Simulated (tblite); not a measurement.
Sn₁₄O₂₈: geometry relaxation

The run: geometry relaxation of Sn₁₄O₂₈. Method and program: GFN1-xTB geometry optimisation, gas phase (tblite 0.8.0).

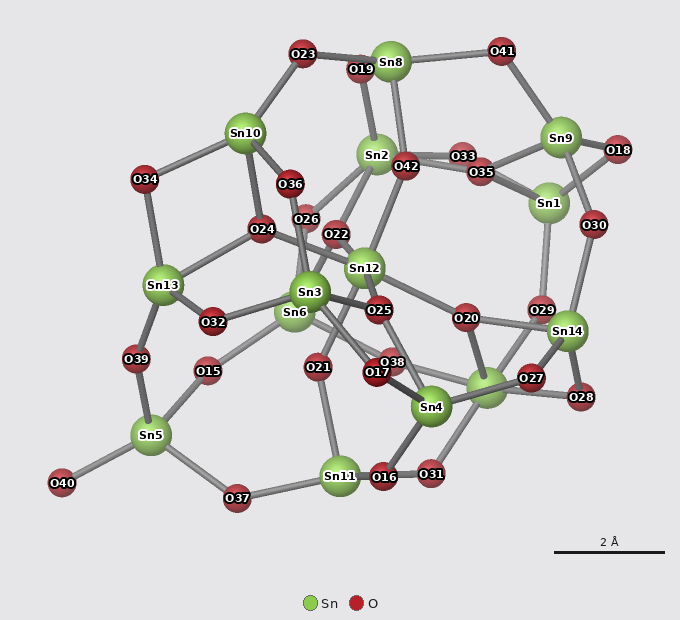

Figure 1. The starting structure (ball-and-stick view, seen at a tilt; atoms are numbered from 1 in the order of the input). Sticks mark near contacts. Bond lengths as drawn: O–Sn 1.93 to 2.31 Å.

## The input
```
{"job": {"kind": "relax", "xc": "GFN1-xTB", "basis": "xTB"}, "charge": 0, "multiplicity": 1}
Sn     4.303400     2.268800     0.757300
Sn     1.269400     3.476400     0.197200
Sn    -3.094000    -2.632800     1.519000
Sn    -0.375700    -4.039600     0.518000
Sn    -2.340500    -0.010900    -4.462600
Sn     0.434400     1.935900    -2.543000
Sn     3.112400    -0.679800    -1.428700
Sn    -0.472200     2.400100     3.204700
Sn     2.715900     1.002200     3.290100
Sn    -3.617700     0.865700     2.141700
Sn     0.065400    -2.321000    -2.797600
Sn    -0.381100    -0.152800     0.367400
Sn    -4.077900    -0.113600    -0.906600
Sn     2.724400    -2.270400     1.442300
O     -0.961000     1.371200    -3.823000
O     -0.266300    -3.825800    -1.449000
O     -2.185100    -4.432900     1.368800
O      4.542600     1.725400     2.697000
O      0.098400     3.769300     1.845600
O      1.604200    -0.947800     0.294200
O     -0.564200    -0.812500    -1.575000
O      0.112000     1.737600    -0.451200
O     -2.493900     2.152500     3.203800
O     -2.484500     0.367500     0.420800
O     -1.116800    -2.119100     1.004700
O      0.910600     3.762200    -1.791800
O      1.409600    -3.792900     1.402100
O      3.939800    -2.110000    -0.124200
O      4.324000     0.767000    -0.535500
O      2.900200    -0.976900     2.982400
O      2.049200    -2.015100    -2.586400
O     -4.096300    -1.963100    -0.089200
O      3.305900     3.910100     0.181300
O     -4.979300     0.904300     0.634000
O      2.292400     1.919800     1.454700
O     -3.629400    -1.082200     2.690500
O     -1.177300    -1.691000    -4.230900
O      2.109000     0.834000    -2.416000
O     -3.571800     0.020400    -2.810700
O     -3.272300     0.260400    -6.136500
O      1.227200     1.975000     4.244600
O     -0.297000     0.580600     2.302600
```

The first line tells a small driver script what to run in tblite; the rest is the geometry in Å.

Launch command:
```bash
OMP_NUM_THREADS=8 python <driver script> task.json out
```

## What the program printed
```
step      E/eV     max force
  0   -4517.02263    3.414
  1   -4518.52377    3.076
  2   -4521.51200    3.529
  3   -4522.17550    2.139
  4   -4524.41425    2.204
  5   -4525.10429    2.521
  6   -4526.15440    2.322
  7   -4526.90370    1.732
  8   -4527.30036    1.558
  9   -4527.54845    1.555
 10   -4527.77346    1.107
 11   -4527.91101    1.095
 12   -4528.06611    0.597
 13   -4528.16218    0.580
 14   -4528.24307    0.499
 15   -4528.31948    0.587
 16   -4528.39975    0.594
 17   -4528.47301    0.552
 18   -4528.54334    0.549
 19   -4528.62562    0.605
 20   -4528.71702    0.630
 21   -4528.81469    0.715
 22   -4528.91082    0.775
 23   -4529.03321    0.790
 24   -4529.17001    0.780
 25   -4529.29820    0.703
 26   -4529.41469    0.690
 27   -4529.49341    0.913
 28   -4529.57862    0.580
 29   -4529.66188    0.401
 30   -4529.72895    0.467
 31   -4529.78977    0.458
 32   -4529.84723    0.391
 33   -4529.91160    0.427
 34   -4529.97876    0.512
 35   -4530.04653    0.504
 36   -4530.10606    0.377
 37   -4530.15439    0.359
 38   -4530.19866    0.395
 39   -4530.24386    0.411
 40   -4530.29095    0.498
 41   -4530.33881    0.415
 42   -4530.39156    0.449
 43   -4530.42722    0.447
 44   -4530.47273    0.381
 45   -4530.50757    0.325
 46   -4530.53885    0.322
 47   -4530.56324    0.295
 48   -4530.58689    0.257
 49   -4530.60777    0.253
 50   -4530.62820    0.256
 51   -4530.64542    0.226
 52   -4530.66102    0.288
 53   -4530.67419    0.207
 54   -4530.68589    0.184
 55   -4530.69587    0.169
 56   -4530.70379    0.225
 57   -4530.71021    0.196
 58   -4530.71656    0.148
 59   -4530.72391    0.193
 60   -4530.73199    0.203
 61   -4530.73986    0.209
 62   -4530.74713    0.186
 63   -4530.75447    0.201
 64   -4530.76292    0.159
 65   -4530.77314    0.217
 66   -4530.78488    0.217
 67   -4530.79687    0.224
 68   -4530.80915    0.229
 69   -4530.82143    0.291
 70   -4530.83440    0.293
 71   -4530.84740    0.222
 72   -4530.86066    0.276
 73   -4530.87417    0.286
 74   -4530.89225    0.395
 75   -4530.91930    0.402
 76   -4530.95927    0.479
 77   -4531.00222    0.567
 78   -4531.04904    0.427
 79   -4531.08954    0.595
 80   -4531.12517    0.332
 81   -4531.15149    0.271
 82   -4531.18658    0.206
 83   -4531.20072    0.208
 84   -4531.22196    0.187
 85   -4531.23367    0.202
 86   -4531.24561    0.170
 87   -4531.25421    0.159
 88   -4531.26193    0.153
 89   -4531.26802    0.134
 90   -4531.27316    0.101
 91   -4531.27730    0.094
 92   -4531.28065    0.098
 93   -4531.28338    0.094
 94   -4531.28572    0.076
 95   -4531.28791    0.070
 96   -4531.29009    0.073
 97   -4531.29215    0.063
 98   -4531.29384    0.062
 99   -4531.29506    0.062
100   -4531.29598    0.047
101   -4531.29676    0.051
102   -4531.29742    0.044
103   -4531.29793    0.037
104   -4531.29833    0.036
105   -4531.29866    0.034
106   -4531.29892    0.028
107   -4531.29913    0.023
108   -4531.29933    0.023
109   -4531.29952    0.024
110   -4531.29970    0.021
111   -4531.29985    0.021
112   -4531.29997    0.017
```

## Trajectory as extended XYZ (Å, eV, eV/Å), 2 of the 24 frames kept, from step=0 to step=112
```
42
Properties=species:S:1:pos:R:3:forces:R:3 step=0 energy=-4517.02263
Sn    4.3034    2.2688    0.7573   -2.9350  -1.4020   0.0730
Sn    1.2694    3.4764    0.1972   -0.0680  -2.9420   0.4550
Sn   -3.0940   -2.6328    1.5190    1.3190   2.1440  -1.5770
Sn   -0.3757   -4.0396    0.5180   -0.0560   2.5590  -0.5410
Sn   -2.3405   -0.0109   -4.4626   -0.2010   0.1500  -0.9330
Sn    0.4344    1.9359   -2.5430    0.1550  -1.6860   1.7620
Sn    3.1124   -0.6798   -1.4287   -2.5740   0.3380   1.4690
Sn   -0.4722    2.4001    3.2047    1.0230  -2.0460  -2.5340
Sn    2.7159    1.0022    3.2901   -1.1310   0.4540  -2.6910
Sn   -3.6177    0.8657    2.1417    1.6800  -1.1960  -1.8120
Sn    0.0654   -2.3210   -2.7976   -0.1820   1.9950   1.6330
Sn   -0.3811   -0.1528    0.3674    0.0250  -0.0220  -0.1980
Sn   -4.0779   -0.1136   -0.9066    1.9840  -0.3390   0.9330
Sn    2.7244   -2.2704    1.4423   -1.4120   1.9370  -1.6180
O    -0.9610    1.3712   -3.8230    0.5070   0.3500   0.4620
O    -0.2663   -3.8258   -1.4490   -0.0560  -0.3430   0.6410
O    -2.1851   -4.4329    1.3688   -0.4140  -0.7150   0.1270
O     4.5426    1.7254    2.6970    0.7490   0.1000   0.2150
O     0.0984    3.7693    1.8456   -0.1320   0.1050   0.0920
O     1.6042   -0.9478    0.2942    0.0060   0.1400  -0.1500
O    -0.5642   -0.8125   -1.5750    0.1150  -0.1080  -0.1630
O     0.1120    1.7376   -0.4512   -0.0180  -0.3300  -0.0350
O    -2.4939    2.1525    3.2038   -0.6500  -0.1310  -0.0880
O    -2.4845    0.3675    0.4208    0.4520   0.1230  -0.1200
O    -1.1168   -2.1191    1.0047   -0.0280   0.3250  -0.0410
O     0.9106    3.7622   -1.7918    0.2400   0.6250  -0.1390
O     1.4096   -3.7929    1.4021   -0.0740  -0.1330  -0.0250
O     3.9398   -2.1100   -0.1242    0.3110  -0.3480   0.1990
O     4.3240    0.7670   -0.5355    0.3130   0.5620   0.4110
O     2.9002   -0.9769    2.9824    0.0090   0.0530   0.0570
O     2.0492   -2.0151   -2.5864   -0.0640  -0.1370  -0.1060
O    -4.0963   -1.9631   -0.0892    0.0490  -0.4800   0.0240
O     3.3059    3.9101    0.1813    0.3540   0.2140  -0.1920
O    -4.9793    0.9043    0.6340   -0.6750   0.3450   0.3060
O     2.2924    1.9198    1.4547    0.0360  -0.1020   0.0520
O    -3.6294   -1.0822    2.6905    0.0220  -0.1140   0.3020
O    -1.1773   -1.6910   -4.2309    0.3470  -0.2810   0.3200
O     2.1090    0.8340   -2.4160   -0.1220   0.2140  -0.1540
O    -3.5718    0.0204   -2.8107   -0.4720  -0.0680   1.0660
O    -3.2723    0.2604   -6.1365    1.1740  -0.3420   2.1390
O     1.2272    1.9750    4.2446    0.2040  -0.0050   0.3710
O    -0.2970    0.5806    2.3026    0.1890   0.5380   0.0040
42
Properties=species:S:1:pos:R:3:forces:R:3 step=112 energy=-4531.29997
Sn    3.9807    1.5130    0.9713    0.0010   0.0030   0.0070
Sn    1.5285    2.6851   -0.1842    0.0040  -0.0030   0.0060
Sn   -2.5075   -2.1409    1.3007   -0.0010  -0.0010  -0.0060
Sn   -0.1664   -3.2660   -0.1027    0.0050   0.0010   0.0030
Sn   -2.0314   -0.2565   -3.6045    0.0030   0.0090  -0.0020
Sn   -0.0432    1.6329   -2.2349   -0.0070   0.0040   0.0020
Sn    2.7473   -0.3409   -0.9023    0.0120  -0.0060   0.0040
Sn   -0.3897    2.5770    2.0058    0.0000  -0.0060  -0.0020
Sn    1.6946    0.7066    2.7704    0.0000   0.0050  -0.0160
Sn   -2.6762    0.6773    2.0927    0.0040  -0.0090  -0.0030
Sn    0.5713   -1.5358   -2.5776   -0.0070   0.0020   0.0040
Sn   -0.1923   -0.1021    0.3538   -0.0010   0.0030  -0.0140
Sn   -4.0522   -0.2335   -0.4330    0.0020   0.0100   0.0010
Sn    1.8725   -2.0549    1.4976    0.0010  -0.0090   0.0110
O    -1.2155    1.6562   -3.6752   -0.0050   0.0040  -0.0060
O    -0.0971   -3.3040   -1.9706   -0.0040   0.0050  -0.0020
O    -1.9598   -3.8131    0.4476    0.0010  -0.0010   0.0070
O     3.6973    1.1490    2.7824   -0.0100  -0.0010  -0.0040
O     0.6740    3.8911    1.1779   -0.0020   0.0050  -0.0050
O     1.0580   -1.4219   -0.4040    0.0020   0.0030  -0.0080
O    -0.6969   -0.2268   -1.7413    0.0040  -0.0110   0.0110
O    -0.4563    1.8019   -0.0530   -0.0030  -0.0130  -0.0010
O    -2.2646    2.5491    2.4836    0.0080   0.0050   0.0070
O    -2.1495   -0.3206    0.3607   -0.0110  -0.0020  -0.0050
O    -0.4045   -1.9202    1.4586   -0.0070  -0.0050   0.0060
O     0.6639    3.4465   -1.8051    0.0000  -0.0020  -0.0080
O     1.3970   -3.8653    0.9246    0.0000  -0.0080   0.0010
O     3.4484   -1.4949    0.6417    0.0000   0.0080  -0.0090
O     4.5282    0.6194   -0.5835   -0.0020   0.0040   0.0110
O     1.8252   -1.1574    3.2174   -0.0010   0.0030  -0.0090
O     2.5120   -1.3633   -2.5670    0.0030   0.0050   0.0090
O    -4.2227   -2.0115    0.3434   -0.0060   0.0060   0.0020
O     3.3645    3.1806    0.3150    0.0020  -0.0030  -0.0130
O    -4.3337    0.9818    1.0837   -0.0050  -0.0100   0.0010
O     1.8398    0.8026    0.7977   -0.0060   0.0010   0.0060
O    -2.8777   -1.0676    2.9241   -0.0010  -0.0010   0.0040
O    -0.2598   -1.2236   -4.1973    0.0030   0.0020  -0.0030
O     1.8714    1.2044   -1.6980    0.0030   0.0010  -0.0070
O    -3.6107    0.1012   -2.1647    0.0020   0.0100   0.0050
O    -3.2001   -0.8725   -4.7980    0.0080  -0.0050   0.0050
O     0.9852    2.3020    3.4890    0.0020   0.0000   0.0080
O    -0.4562    0.5316    2.2639    0.0060   0.0000   0.0030
```

## Key numbers

```csv
quantity,value
outcome,converged
total energy,−4531.3000 eV
HOMO,−13.88 eV
LUMO,−12.02 eV
point group,C1
dipole moment,13.32 D
hardware,"8 CPU threads, shared host"
wall time,8.6 s (CPU time 15 s)
peak memory,0.16 GiB
```

The bonding changed during the run.

Hardware: 8 threads of Arm Neoverse V2. The machine was shared with other jobs.
